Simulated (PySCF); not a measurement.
C₂H₄F₂: NMR shielding calculation

C₂H₄F₂, SMILES FCCF, computed with GIAO PBE0/pcSseg-1 NMR shielding, non-relativistic, IEF-PCM acetone (PySCF 2.14.0).

The geometry comes from this level: PBE0-D3(BJ)/def2-SVP.

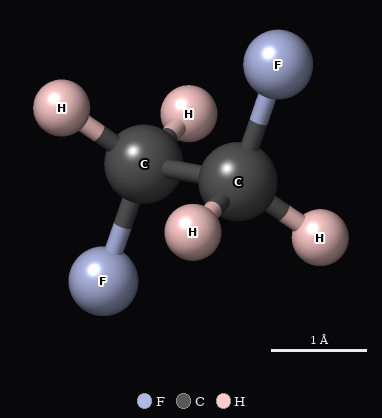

The input geometry (ball-and-stick view, seen at a tilt). Bond lengths as drawn: C–C 1.51 Å, C–F 1.37 Å and C–H 1.10 Å.

Key numbers

| quantity | value |
| --- | --- |
| outcome | converged |
| total energy | −277.982940 hartree |
| HOMO | −9.30 eV |
| LUMO | 1.98 eV |
| dipole moment | 0.01 D |
| isotropic shielding, F | 448.0 ppm |
| isotropic shielding, C | 103.6 ppm |
| isotropic shielding, H | 26.6 ppm |
| hardware | 1 CPU thread, shared host |
| wall time | 3 s |
| peak memory | 0.43 GiB |

Input
```
{"job": {"xc": "PBE0", "basis": "pcSseg-1", "solvent": "acetone", "kind": "nmr", "pop": false}, "charge": 0, "multiplicity": 1}
F     -1.229920    -0.836236     0.943291
C     -0.750905     0.069676     0.036508
C      0.753137    -0.067527    -0.042886
F      1.232499     0.840525    -0.947333
H     -1.204166    -0.121527    -0.950894
H     -1.024500     1.090101     0.354390
H      1.026988    -1.087111    -0.362904
H      1.205923     0.121511     0.945262
```

The first line tells a small driver script what to run in PySCF; the rest is the geometry in Å.

Command:
```bash
OMP_NUM_THREADS=1 python <driver script> task.json out
```

The program's output
```
coarse grid: 6824 points
cycle   1  E = -277.9012943573  dE =  3.013e-01  |g| = 5.507e-01  |ddm| = 2.212e+00
cycle   2  E = -277.8670364604  dE =  3.426e-02  |g| = 7.472e-01  |ddm| = 6.280e-01
cycle   3  E = -277.9457032687  dE = -7.867e-02  |g| = 3.656e-02  |ddm| = 3.812e-01
cycle   4  E = -277.9459324994  dE = -2.292e-04  |g| = 1.082e-02  |ddm| = 2.566e-02
cycle   5  E = -277.9459588591  dE = -2.636e-05  |g| = 3.172e-03  |ddm| = 9.513e-03
cycle   6  E = -277.9459609359  dE = -2.077e-06  |g| = 1.162e-04  |ddm| = 2.199e-03
final grid: 67112 points
cycle   7  E = -277.9829306892  dE = -2.536e-05  |g| = 6.767e-03  |ddm| = 1.352e-02
cycle   8  E = -277.9829251805  dE =  5.509e-06  |g| = 9.104e-03  |ddm| = 8.705e-03
cycle   9  E = -277.9829402478  dE = -1.507e-05  |g| = 7.704e-04  |ddm| = 4.615e-03
cycle  10  E = -277.9829403483  dE = -1.005e-07  |g| = 1.320e-04  |ddm| = 5.815e-04
cycle  11  E = -277.9829403509  dE = -2.646e-09  |g| = 1.077e-05  |ddm| = 7.008e-05
cycle  12  E = -277.9829403510  dE = -1.808e-11  |g| = 6.161e-07  |ddm| = 6.438e-06
```

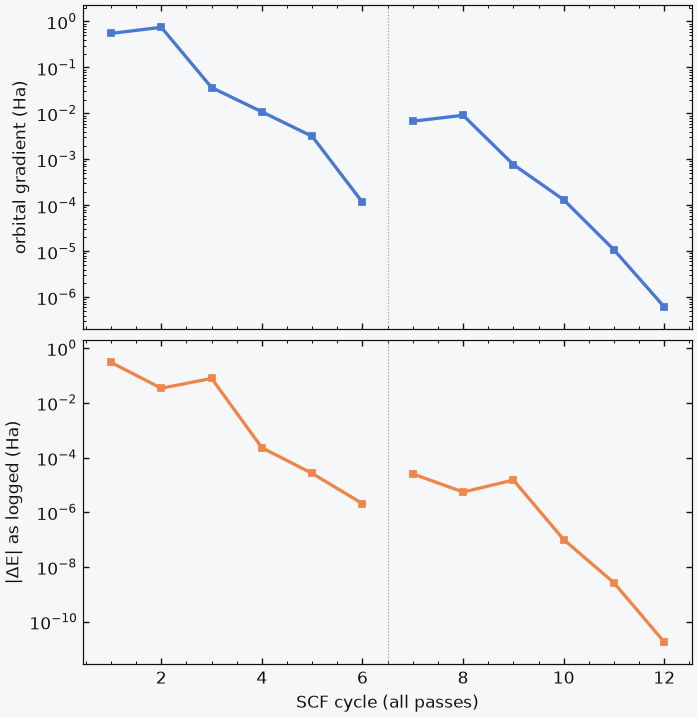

Convergence of the self-consistent field: orbital gradient and size of the energy change against the SCF cycle. The dotted line marks the change from a coarse to the final integration grid. The first 6 cycles use a coarse grid, the final grid takes over at cycle 7, and the field converges after 12 cycles in all.

```
converged SCF energy = -277.9829403510

GIAO shielding tensors (ppm)
atom      isotropic    diamagn.    paramagn.     s11        s22        s33       span
  0 F      448.012     471.780     -23.769    413.513    454.511    476.011     62.498
  1 C      103.606     243.519    -139.913     71.158     76.526    163.135     91.977
  2 C      103.607     243.536    -139.929     71.158     76.527    163.135     91.978
  3 F      448.012     471.759     -23.747    413.512    454.512    476.012     62.500
  4 H       26.551      28.046      -1.495     23.506     26.510     29.638      6.132
  5 H       26.552      28.048      -1.496     23.505     26.513     29.638      6.134
  6 H       26.551      28.049      -1.498     23.506     26.509     29.638      6.132
  7 H       26.552      28.052      -1.499     23.505     26.514     29.638      6.133
```

Hardware used: one thread of Arm Neoverse V2. The machine was shared with other jobs.
